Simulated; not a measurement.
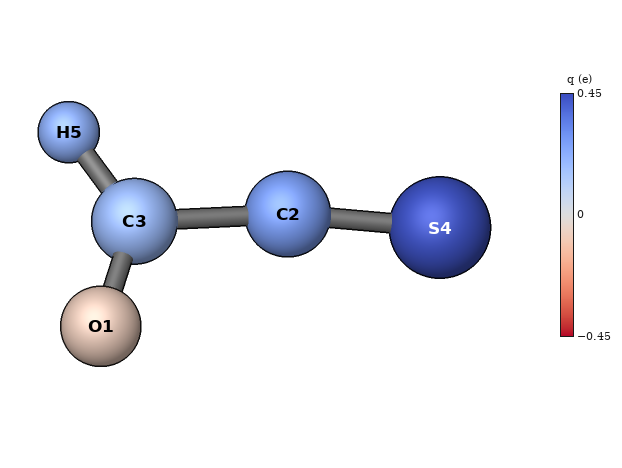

Atoms are coloured by their Mulliken charges. State: charge +1, singlet. Computed geometry: PBE0-D4/def2-TZVP optimisation. No frequency run is at hand to confirm it as a minimum. Level of theory: RKS PBE0-D4/def2-TZVP.

List the Mulliken charges.

```json
{"atom": "O1", "value (e)": "−0.07"}
{"atom": "C2", "value (e)": "0.26"}
{"atom": "C3", "value (e)": "0.18"}
{"atom": "S4", "value (e)": "0.43"}
{"atom": "H5", "value (e)": "0.21"}
```

Mulliken values depend strongly on the basis set and can even reverse the polarity of a bond.

Time and hardware: the PBE0-D4/def2-TZVP run behind this (5 atoms in its input) took 21 s (wall time) on 2 threads of Arm Neoverse V1. The host was shared, and the program was a development build.
